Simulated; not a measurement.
# SnPbO2: a trial structure relaxed, part 2 of 3

The task: take a trial cell of SnPbO2 to zero force and stress.

DFT PBE, scalar-relativistic, plane waves, PAW.

## 3. Rough relaxation on the coarse mesh

The input, input.yaml:

```yaml
crystal:
  lattice:
    - [3.92723204, 0.0, 0.0]
    - [0.0, 3.92723204, 0.0]
    - [0.0, 0.0, 5.00472393]
  atoms:
    - { symbol: Sn, position: [0.0, 0.0, 0.7631] }
    - { symbol: Pb, position: [0.5, 0.5, 0.2369] }
    - { symbol: O, position: [0.0, 0.5, 0.0] }
    - { symbol: O, position: [0.5, 0.0, 0.0] }
basis:
  ecutwfc: 420
kpoints:
  mp_grid: { grid: [4, 4, 4] }
hamiltonian:
  xc: pbe
scf:
  occupations: { method: gaussian, width: 0.1 }
  lower_state_search: "off"
output:
  forces: true
  stress: true
  eigenvalues: true
relax:
  adjacent_minimum: "off"
  f_tol: 0.04
  max_steps: 70
  cell: { stress_tol: 0.4 }
```

Launch:

```sh
> dft run input.yaml --threads 1 --pin off --max-ram 2560MiB --backend cpu --events-out ev --progress --plain --runs-dir out
```

What it wrote:

```text
Warning: RAYON_NUM_THREADS=1 ignored (pool sized by the plan → 1); use --threads N
Engine: dft, x86_64-unknown-linux-gnu
Pseudopotentials: kind: paw
Pseudopotential: Sn, paw, valence charge 14, recommended cutoff 420 eV (normal), Sn.paw
Pseudopotential: Pb, paw, valence charge 14, recommended cutoff 420 eV (normal), Pb.paw
Pseudopotential: O, paw, valence charge 6, recommended cutoff 420 eV (normal), O.paw
Functional definition: PBE
  parameter kappa = 0.804
  parameter beta = 0.06672455060314922
  exchange = pbe_x(kappa = kappa, mu = beta*pi^2/3)
  correlation = pbe_c(beta = beta)
Crystal: 4 atoms, lattice volume = 77.189 Å³
Basis set: ecut = 420 eV, 1521 PW (Γ), exchange–correlation on 54×54×72 points (8 copies of the dense FFT grid, shifted against one another)
Bands: 24, of which v1, the nominal top of the filled ones, is band 20 counted from 1 (19 counted from 0)
Symmetry: 8 space group operations
Space group: P4mm (ITA 99), of the structure as read, at distance tolerance 4.3e-5 Å
k-points: 18 of 64 (time reversal used)
Non-local potential: Sn, projectors of the file, l = 0: 2, l = 1: 2, l = 2: 2, l = 3: 2
Non-local potential: Pb, projectors of the file, l = 0: 2, l = 1: 2, l = 2: 2, l = 3: 2
Non-local potential: O, projectors of the file, l = 0: 2, l = 1: 2, l = 2: 1
PAW form: soft (Blöchl's): semilocal exchange-correlation on the pseudo side does not see the compensation charge
PAW one-centre angular grid: Sn, 590 points (default); XC on 64 Gauss nodes
PAW one-centre angular grid: Pb, 590 points (default); XC on 64 Gauss nodes
PAW one-centre angular grid: O, 110 points (default); XC on 64 Gauss nodes
Initial density: superposition of atomic densities (neutral atoms: chi_scale 0, normalization atom), corrected by the library's trained network
Initial wavefunctions: pseudopotential atomic-orbital guess
Functional: x = pbe(κ = 0.804, μ = 0.2195149727645171), c = pbe(β = 0.06672455060314922)
SCF iter   1: F=—  HF=-19065.169990 eV  |F-HF|=—  |Δ(HF+E_count)|=         —  Δρ=1.48e-3  dr2=1.61e-3  ethr=1.77e-3  ⟨swp⟩=6.1  Hψ=2102  notcnv=0
preconditioner: auto → Resta (q_TF=auto, 2.445 Å⁻¹)  ε∞=3.6  [insulator: Δε(μ)=0.791 eV  Ē_g=16.556 eV  σ=0.100 eV  W_gap=1.00  n_scr=18 (ndim 8)  ℏωp=26.7 eV  f_vac=0.032  D(μ)=0.00/eV (n_scr^D=0)  ε∞_Penn≈3.6]
SCF iter   2: F=—  HF=-19065.169640 eV  |F-HF|=—  |Δ(HF+E_count)|=   3.50e-4  Δρ=8.66e-4  dr2=5.36e-4  ethr=4.03e-6  ⟨swp⟩=2.0  Hψ=936  notcnv=0
SCF iter   3: F=—  HF=-19065.169911 eV  |F-HF|=—  |Δ(HF+E_count)|=   2.71e-4  Δρ=6.05e-4  dr2=2.73e-4  ethr=1.34e-6  ⟨swp⟩=2.0  Hψ=792  notcnv=0
SCF iter   4: F=—  HF=-19065.169858 eV  |F-HF|=—  |Δ(HF+E_count)|=   5.34e-5  Δρ=1.28e-4  dr2=1.49e-5  ethr=6.82e-7  ⟨swp⟩=2.0  Hψ=549  notcnv=0
SCF iter   5: F=—  HF=-19065.169826 eV  |F-HF|=—  |Δ(HF+E_count)|=   3.20e-5  Δρ=6.01e-5  dr2=3.63e-6  ethr=3.72e-8  ⟨swp⟩=2.0  Hψ=787  notcnv=0
SCF iter   6: F=—  HF=-19065.169828 eV  |F-HF|=—  |Δ(HF+E_count)|=   2.14e-6  Δρ=2.10e-5  dr2=4.14e-7  ethr=9.08e-9  ⟨swp⟩=2.0  Hψ=571  notcnv=0
SCF iter   7: F=-19065.169828 eV  HF=-19065.169828 eV  |F-HF|=1.27e-8  |Δ(HF+E_count)|=   2.58e-7  Δρ=4.87e-6  dr2=1.99e-8  ethr=2.50e-10  ⟨swp⟩=6.9  Hψ=2119  notcnv=0
SCF 1 converged in 7 iterations: F = -19065.169828 eV  dr2 = 1.99e-8
relax step   1: F+E_penalty+E_count = -19065.16982812 eV  Δ(F+E_penalty+E_count) = +0.000e0 eV  max|allowed force component| = 1.065e0 eV/Å  Δτ_max = 0.0000 Å  P = +1.780 GPa  Ω = 77.189 Å³  (7 SCF iters, dr2 threshold 1.00e-7 eV, accepted)
Crystal: 4 atoms, lattice volume = 84.546 Å³
Basis set: ecut = 420 eV, 1625 PW (Γ), exchange–correlation on 54×54×72 points (8 copies of the dense FFT grid, shifted against one another)
Initial density: handed on by an earlier stage of this run
Initial wavefunctions: those handed on with the density
iter 1 solved again at ethr=3.52e-4 eV; its pass at ethr=3.10e-3 eV (dr2=1.41e-1 eV) is discarded
SCF iter   1: F=—  HF=-19065.282716 eV  |F-HF|=—  |Δ(HF+E_count)|=         —  Δρ=1.27e-2  dr2=1.40e-1  ethr=3.52e-4  ⟨swp⟩=1.0  Hψ=2821  notcnv=0
preconditioner: auto → Resta (q_TF=auto, 2.408 Å⁻¹)  ε∞=3.4  [insulator: Δε(μ)=1.590 eV  Ē_g=16.575 eV  σ=0.100 eV  W_gap=1.00  n_scr=20 (ndim 8)  ℏωp=25.5 eV  f_vac=0.084  D(μ)=0.00/eV (n_scr^D=0)  ε∞_Penn≈3.4]
SCF iter   2: F=—  HF=-19065.246741 eV  |F-HF|=—  |Δ(HF+E_count)|=   3.60e-2  Δρ=5.38e-3  dr2=1.93e-2  ethr=3.50e-4  ⟨swp⟩=2.0  Hψ=855  notcnv=0
SCF iter   3: F=—  HF=-19065.243756 eV  |F-HF|=—  |Δ(HF+E_count)|=   2.99e-3  Δρ=2.94e-3  dr2=6.58e-3  ethr=4.83e-5  ⟨swp⟩=2.0  Hψ=791  notcnv=0
SCF iter   4: F=—  HF=-19065.243011 eV  |F-HF|=—  |Δ(HF+E_count)|=   7.45e-4  Δρ=8.22e-4  dr2=5.89e-4  ethr=1.65e-5  ⟨swp⟩=2.0  Hψ=551  notcnv=0
SCF iter   5: F=—  HF=-19065.243179 eV  |F-HF|=—  |Δ(HF+E_count)|=   1.68e-4  Δρ=2.03e-4  dr2=4.23e-5  ethr=1.47e-6  ⟨swp⟩=2.0  Hψ=593  notcnv=0
SCF iter   6: F=—  HF=-19065.243242 eV  |F-HF|=—  |Δ(HF+E_count)|=   6.29e-5  Δρ=4.00e-5  dr2=1.63e-6  ethr=1.06e-7  ⟨swp⟩=2.2  Hψ=761  notcnv=0
SCF iter   7: F=-19065.243244 eV  HF=-19065.243244 eV  |F-HF|=7.34e-8  |Δ(HF+E_count)|=   1.99e-6  Δρ=1.09e-5  dr2=1.07e-7  ethr=1.00e-9  ⟨swp⟩=7.1  Hψ=2129  notcnv=0
SCF 2 converged in 7 iterations: F = -19065.243244 eV  dr2 = 1.07e-7
relax step   2: F+E_penalty+E_count = -19065.24324360 eV  Δ(F+E_penalty+E_count) = -7.342e-2 eV  max|allowed force component| = 7.190e-1 eV/Å  Δτ_max = 0.1793 Å  P = -0.237 GPa  Ω = 84.546 Å³  energy of the carried Pulay correction = -1.544e-2 eV  (7 SCF iters, dr2 threshold 4.00e-7 eV, accepted)
Crystal: 4 atoms, lattice volume = 80.018 Å³
Basis set: ecut = 420 eV, 1593 PW (Γ), exchange–correlation on 54×54×72 points (8 copies of the dense FFT grid, shifted against one another)
iter 1 solved again at ethr=1.46e-4 eV; its pass at ethr=3.10e-3 eV (dr2=5.83e-2 eV) is discarded
SCF iter   1: F=—  HF=-19065.297919 eV  |F-HF|=—  |Δ(HF+E_count)|=         —  Δρ=1.02e-2  dr2=6.12e-2  ethr=1.46e-4  ⟨swp⟩=1.3  Hψ=2572  notcnv=0
preconditioner: auto → Resta (q_TF=auto, 2.431 Å⁻¹)  ε∞=3.6  [insulator: Δε(μ)=0.705 eV  Ē_g=16.326 eV  σ=0.100 eV  W_gap=1.00  n_scr=18 (ndim 8)  ℏωp=26.3 eV  f_vac=0.037  D(μ)=0.00/eV (n_scr^D=0)  ε∞_Penn≈3.6]
SCF iter   2: F=—  HF=-19065.283414 eV  |F-HF|=—  |Δ(HF+E_count)|=   1.45e-2  Δρ=4.55e-3  dr2=1.06e-2  ethr=1.46e-4  ⟨swp⟩=2.0  Hψ=845  notcnv=0
SCF iter   3: F=—  HF=-19065.282011 eV  |F-HF|=—  |Δ(HF+E_count)|=   1.40e-3  Δρ=2.59e-3  dr2=4.12e-3  ethr=2.65e-5  ⟨swp⟩=2.2  Hψ=725  notcnv=0
SCF iter   4: F=—  HF=-19065.281439 eV  |F-HF|=—  |Δ(HF+E_count)|=   5.72e-4  Δρ=6.04e-4  dr2=3.20e-4  ethr=1.03e-5  ⟨swp⟩=2.0  Hψ=548  notcnv=0
SCF iter   5: F=—  HF=-19065.281539 eV  |F-HF|=—  |Δ(HF+E_count)|=   9.96e-5  Δρ=1.43e-4  dr2=2.11e-5  ethr=7.99e-7  ⟨swp⟩=2.2  Hψ=598  notcnv=0
SCF iter   6: F=—  HF=-19065.281550 eV  |F-HF|=—  |Δ(HF+E_count)|=   1.09e-5  Δρ=3.07e-5  dr2=9.46e-7  ethr=5.27e-8  ⟨swp⟩=2.0  Hψ=777  notcnv=0
SCF iter   7: F=-19065.281551 eV  HF=-19065.281551 eV  |F-HF|=8.80e-8  |Δ(HF+E_count)|=   1.09e-6  Δρ=9.21e-6  dr2=7.86e-8  ethr=1.00e-9  ⟨swp⟩=7.1  Hψ=2030  notcnv=0
SCF 3 converged in 7 iterations: F = -19065.281551 eV  dr2 = 7.86e-8
relax step   3: F+E_penalty+E_count = -19065.28155072 eV  Δ(F+E_penalty+E_count) = -3.831e-2 eV  max|allowed force component| = 6.731e-1 eV/Å  Δτ_max = 0.1236 Å  P = -1.764 GPa  Ω = 80.018 Å³  energy of the carried Pulay correction = -6.111e-3 eV  (7 SCF iters, dr2 threshold 4.00e-7 eV, accepted)
Crystal: 4 atoms, lattice volume = 79.657 Å³
Basis set: ecut = 420 eV, 1561 PW (Γ), exchange–correlation on 54×54×72 points (8 copies of the dense FFT grid, shifted against one another)
iter 1 solved again at ethr=2.12e-5 eV; its pass at ethr=3.10e-3 eV (dr2=8.46e-3 eV) is discarded
SCF iter   1: F=—  HF=-19065.306820 eV  |F-HF|=—  |Δ(HF+E_count)|=         —  Δρ=3.84e-3  dr2=8.38e-3  ethr=2.12e-5  ⟨swp⟩=1.7  Hψ=2510  notcnv=0
preconditioner: auto → Resta (q_TF=auto, 2.432 Å⁻¹)  ε∞=3.5  [insulator: Δε(μ)=0.994 eV  Ē_g=16.567 eV  σ=0.100 eV  W_gap=1.00  n_scr=18 (ndim 8)  ℏωp=26.3 eV  f_vac=0.039  D(μ)=0.00/eV (n_scr^D=0)  ε∞_Penn≈3.5]
SCF iter   2: F=—  HF=-19065.304824 eV  |F-HF|=—  |Δ(HF+E_count)|=   2.00e-3  Δρ=1.66e-3  dr2=2.43e-3  ethr=2.10e-5  ⟨swp⟩=2.9  Hψ=802  notcnv=0
SCF iter   3: F=—  HF=-19065.304373 eV  |F-HF|=—  |Δ(HF+E_count)|=   4.52e-4  Δρ=1.10e-3  dr2=7.78e-4  ethr=6.08e-6  ⟨swp⟩=2.4  Hψ=610  notcnv=0
SCF iter   4: F=—  HF=-19065.304249 eV  |F-HF|=—  |Δ(HF+E_count)|=   1.23e-4  Δρ=2.06e-4  dr2=3.68e-5  ethr=1.94e-6  ⟨swp⟩=2.0  Hψ=683  notcnv=0
SCF iter   5: F=—  HF=-19065.304308 eV  |F-HF|=—  |Δ(HF+E_count)|=   5.84e-5  Δρ=5.85e-5  dr2=3.34e-6  ethr=9.20e-8  ⟨swp⟩=2.2  Hψ=602  notcnv=0
SCF iter   6: F=-19065.304312 eV  HF=-19065.304312 eV  |F-HF|=4.23e-7  |Δ(HF+E_count)|=   4.04e-6  Δρ=1.65e-5  dr2=2.70e-7  ethr=1.00e-9  ⟨swp⟩=5.0  Hψ=2257  notcnv=0
SCF 4 converged in 6 iterations: F = -19065.304312 eV  dr2 = 2.70e-7
relax step   4: F+E_penalty+E_count = -19065.30431203 eV  Δ(F+E_penalty+E_count) = -2.276e-2 eV  max|allowed force component| = 1.332e-1 eV/Å  Δτ_max = 0.0472 Å  P = +0.660 GPa  Ω = 79.657 Å³  energy of the carried Pulay correction = -5.341e-3 eV  (6 SCF iters, dr2 threshold 4.00e-7 eV, accepted)
Crystal: 4 atoms, lattice volume = 80.312 Å³
iter 1 solved again at ethr=1.20e-6 eV; its pass at ethr=3.10e-3 eV (dr2=4.79e-4 eV) is discarded
SCF iter   1: F=—  HF=-19065.304495 eV  |F-HF|=—  |Δ(HF+E_count)|=         —  Δρ=6.07e-4  dr2=3.88e-4  ethr=1.20e-6  ⟨swp⟩=2.9  Hψ=2551  notcnv=0
preconditioner: auto → Resta (q_TF=auto, 2.429 Å⁻¹)  ε∞=3.5  [insulator: Δε(μ)=1.008 eV  Ē_g=16.506 eV  σ=0.100 eV  W_gap=1.00  n_scr=18 (ndim 8)  ℏωp=26.2 eV  f_vac=0.042  D(μ)=0.00/eV (n_scr^D=0)  ε∞_Penn≈3.5]
SCF iter   2: F=—  HF=-19065.304452 eV  |F-HF|=—  |Δ(HF+E_count)|=   4.36e-5  Δρ=2.45e-4  dr2=1.14e-4  ethr=9.70e-7  ⟨swp⟩=2.2  Hψ=596  notcnv=0
SCF iter   3: F=—  HF=-19065.304437 eV  |F-HF|=—  |Δ(HF+E_count)|=   1.53e-5  Δρ=2.22e-4  dr2=3.68e-5  ethr=2.85e-7  ⟨swp⟩=2.2  Hψ=588  notcnv=0
SCF iter   4: F=—  HF=-19065.304431 eV  |F-HF|=—  |Δ(HF+E_count)|=   5.56e-6  Δρ=4.94e-5  dr2=2.18e-6  ethr=9.20e-8  ⟨swp⟩=2.0  Hψ=609  notcnv=0
SCF iter   5: F=-19065.304432 eV  HF=-19065.304432 eV  |F-HF|=1.64e-7  |Δ(HF+E_count)|=   1.23e-6  Δρ=1.21e-5  dr2=1.48e-7  ethr=1.00e-9  ⟨swp⟩=6.9  Hψ=2116  notcnv=0
SCF 5 converged in 5 iterations: F = -19065.304432 eV  dr2 = 1.48e-7
relax step   5: F+E_penalty+E_count = -19065.30443240 eV  Δ(F+E_penalty+E_count) = -1.204e-4 eV  max|allowed force component| = 1.692e-2 eV/Å  Δτ_max = 0.0027 Å  P = +0.026 GPa  Ω = 80.312 Å³  energy of the carried Pulay correction = -6.731e-3 eV  (5 SCF iters, dr2 threshold 4.00e-7 eV, accepted)
Initial wavefunctions: pseudopotential atomic-orbital guess (no wavefunctions were taken with the density)
iter 1 solved again at ethr=1.33e-7 eV; its pass at ethr=3.10e-3 eV (dr2=5.31e-5 eV) is discarded
SCF iter   1: F=—  HF=-19065.313315 eV  |F-HF|=—  |Δ(HF+E_count)|=         —  Δρ=3.35e-4  dr2=1.32e-5  ethr=1.33e-7  ⟨swp⟩=3.2  Hψ=3296  notcnv=0
preconditioner: auto → Resta (q_TF=auto, 2.429 Å⁻¹)  ε∞=3.5  [insulator: Δε(μ)=1.007 eV  Ē_g=16.505 eV  σ=0.100 eV  W_gap=1.00  n_scr=18 (ndim 8)  ℏωp=26.2 eV  f_vac=0.042  D(μ)=0.00/eV (n_scr^D=0)  ε∞_Penn≈3.5]
SCF iter   2: F=—  HF=-19065.313543 eV  |F-HF|=—  |Δ(HF+E_count)|=   2.28e-4  Δρ=1.64e-4  dr2=5.18e-6  ethr=3.29e-8  ⟨swp⟩=2.0  Hψ=702  notcnv=0
SCF iter   3: F=—  HF=-19065.313599 eV  |F-HF|=—  |Δ(HF+E_count)|=   5.57e-5  Δρ=7.94e-5  dr2=6.92e-7  ethr=1.29e-8  ⟨swp⟩=2.0  Hψ=545  notcnv=0
SCF iter   4: F=—  HF=-19065.313610 eV  |F-HF|=—  |Δ(HF+E_count)|=   1.15e-5  Δρ=4.21e-6  dr2=1.23e-8  ethr=1.73e-9  ⟨swp⟩=2.0  Hψ=702  notcnv=0
SCF iter   5: F=-19065.313610 eV  HF=-19065.313610 eV  |F-HF|=1.86e-9  |Δ(HF+E_count)|=   1.39e-8  Δρ=1.16e-6  dr2=1.65e-9  ethr=6.40e-12  ⟨swp⟩=6.0  Hψ=1947  notcnv=0
SCF 6 converged in 5 iterations: F = -19065.313610 eV  dr2 = 1.65e-9
relax step   6: F+E_penalty+E_count = -19065.31361039 eV  Δ(F+E_penalty+E_count) = -9.178e-3 eV  max|allowed force component| = 1.535e-2 eV/Å  Δτ_max = 0.0000 Å  P = +0.209 GPa  Ω = 80.312 Å³  stress off target by 3.36e-1 GPa  SCF on the basis re-selected at this cell (its energy is not comparable with the rows above)  (5 SCF iters)
basis re-selected at this cell: Δ(F+E_penalty+E_count) = -9.178e-3 eV, ΔP = +0.183 GPa vs the last step (what re-selecting the basis moved, of the pressure what is left beyond the Pulay correction that the steps carried, after the strain that the cell walked since its last selection, with what the two solves' SCF thresholds leave and, on support functions, any second-order correction that the steps lacked; it is no measure of the basis error at this ecutwfc). This SCF's stress stands 3.36e-1 GPa from its target on what of the cell is left free (relax.cell.stress_tol is 4.00e-1 GPa) and its largest allowed force component is 1.54e-2 eV/Å (relax.f_tol is 4.00e-2 eV/Å): within both
SCF converged after 5 iterations
Free energy (F): -19065.313610 eV
Harris-Foulkes:  -19065.313610 eV  (|F-HF|=1.86e-9)
Internal energy: -19065.313610 eV  (E = F + TS)
E sigma→0 (E₀):  -19065.313610 eV
Fermi energy:    8.634255 eV
--- Per-component energies (eV) ---
  E_band       = -179.023986
  E_kinetic    = 823.559087
  E_local      = -3107.292906  (includes V_loc(G=0)·N_el)
  E_nonlocal   = 414.944240
  E_hartree    = 1433.602745
  E_xc         = -750.168815
  E_vxc        = -415.742409  (∫ρ·V_xc dr)
  E_paw        = -14858.399728  (= ΣΔE_a)
  E_vpaw       = -761.701939  (= ΣTr[D̂ρ^β])
  E_aug_tail   = 0.004802  (compensation charges beyond the density's cutoff)
  E_ewald      = -3021.563036
  E_smearing   = -0.000000  (= −TS)
  E_closure    = -0.000000  (closes the sum)
  Σ components = -19065.313610   (vs F -19065.313610, Δ=0.00e0)
--- Forces (eV/Å), atoms counted from 1 ---
  atom   1  Sn     0.00000000     0.00000000    -0.01534782
  atom   2  Pb    -0.00000000    -0.00000000    -0.01258864
  atom   3  O      0.00000000     0.00000000     0.01397422
  atom   4  O     -0.00000000    -0.00000000     0.01397422
  max |Σ_I F_I| component: 1.20e-5 eV/Å
--- Stress (GPa, compression-positive) ---
        0.144881      -0.000000       0.000000
       -0.000000       0.144881       0.000000
        0.000000       0.000000       0.336233
  P = ⅓ Tr σ = 0.2087 GPa (2.087 kbar)
--- Band table (eV; the first three rows and the last of 18) ---
  k-point 0: bands = ["-12.9090", "-12.6530", "-12.6530", "-12.6518", "-12.6309", "-10.6417", "-9.3651", "-8.1615", "-8.1615", "-8.1451", "-8.1191", "-7.3829", "0.5689", "2.2496", "3.2460", "3.2460", "5.8424", "6.0303", "6.0303", "8.1343", "10.2447", "12.8312", "13.4045", "13.4045"]
  k-point 1: bands = ["-12.9084", "-12.6530", "-12.6530", "-12.6517", "-12.6308", "-10.6316", "-9.3652", "-8.1632", "-8.1632", "-8.1412", "-8.1192", "-7.3843", "0.0005", "3.2443", "3.2911", "3.2911", "5.8257", "6.0244", "6.0244", "7.6220", "10.0205", "12.4337", "12.4337", "12.7109"]
  k-point 2: bands = ["-12.9078", "-12.6530", "-12.6530", "-12.6516", "-12.6308", "-10.6215", "-9.3653", "-8.1649", "-8.1649", "-8.1372", "-8.1193", "-7.3857", "-0.3567", "3.3373", "3.3373", "4.2596", "5.8077", "6.0181", "6.0181", "6.8096", "10.0173", "11.9389", "11.9389", "12.2564"]
  k-point 17: bands = ["-12.7967", "-12.7967", "-12.6562", "-12.6471", "-12.6042", "-9.8033", "-9.8033", "-8.1917", "-8.1068", "-8.0838", "-7.6357", "-7.6357", "-0.1591", "0.1629", "3.8989", "3.8989", "5.2705", "6.4392", "6.5783", "6.7972", "11.1854", "11.1854", "12.3336", "12.3336"]
--- Relaxed structure (5 steps of the walk, 5 accepted, 1 SCFs on fresh bases) ---
  F+E_penalty+E_count = -19065.31361039 eV   max|allowed force component| = 1.535e-2 eV/Å   (the final SCF, on the basis selected at the relaxed cell)
  cell:  # Å, volume = 80.3116 Å³
    - [3.945841742540561, 1.0797227655491185e-33, 2.4949979990541445e-17]
    - [1.0797227655491185e-33, 3.945841742540561, 2.3204324730053033e-33]
    - [3.1795361374084724e-17, 2.957076079873987e-33, 5.1582099306905445]
  atoms:
    - { symbol: Sn, position: [5.065917178821608e-18, 6.13004886384061e-34, 0.7835605000306111] }
    - { symbol: Pb, position: [0.49999999999999994, 0.49999999999999994, 0.2408829669003578] }
    - { symbol: O, position: [-3.026039902502206e-18, 0.49999999999999994, -0.012221733465484393] }
    - { symbol: O, position: [0.49999999999999994, 2.9424234546434935e-34, -0.012221733465484393] }
```

Wall time 30 s (1 thread of Intel Xeon at 2.70GHz, shared host); peak memory 0.37 GiB.

The steps of the relaxation:

| step | energy from step 1 (eV/cell) | largest force component (eV/Å) | pressure (GPa) | volume (Å³) |
| --- | --- | --- | --- | --- |
| 1 | 0.0000 | 1.0651 | 1.78 | 77.19 |
| 2 | -0.0734 | 0.7190 | -0.24 | 84.55 |
| 3 | -0.1117 | 0.6731 | -1.76 | 80.02 |
| 4 | -0.1345 | 0.1332 | 0.66 | 79.66 |
| 5 | -0.1346 | 0.0169 | 0.03 | 80.31 |
| 6 | -0.1438 | 0.0154 | 0.21 | 80.31 |

Step 1 is the start. Step 6 repeats the geometry before it on a plane-wave basis chosen anew for that cell, so its energy need not be comparable with the rows above.

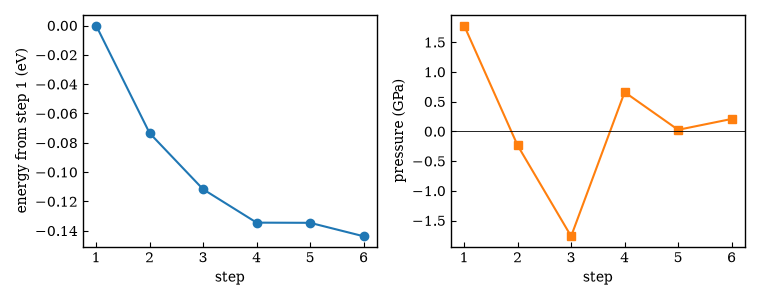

Energy and pressure along the relaxation.

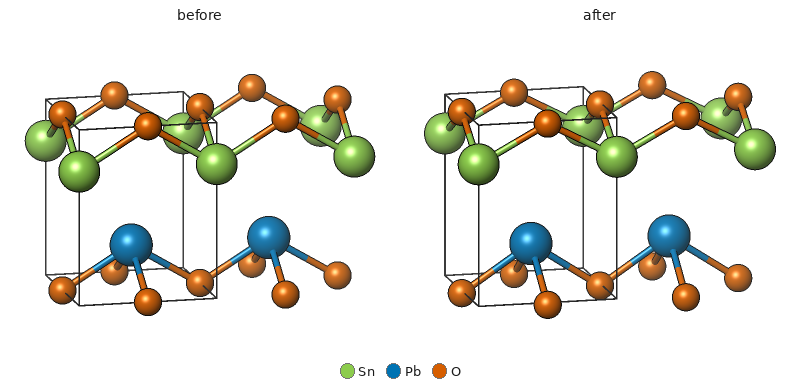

The structure before (left) and after (right) the relaxation, drawn at the same scale.

|  | before | after | change |
| --- | --- | --- | --- |
| a (Å) | 3.927 | 3.946 | +0.5 % |
| b (Å) | 3.927 | 3.946 | +0.5 % |
| c (Å) | 5.005 | 5.158 | +3.1 % |
| volume (Å³/atom) | 19.30 | 20.08 | +4.0 % |
| shortest distance (Å) | 2.294 | 2.237 | -2.5 % |
| space group (0.01 Å) | P4mm | P4mm | same |

The run keeps the 8 symmetry operations of the start, so it could not have lowered the symmetry.

(Continued in part 3 of 3.)
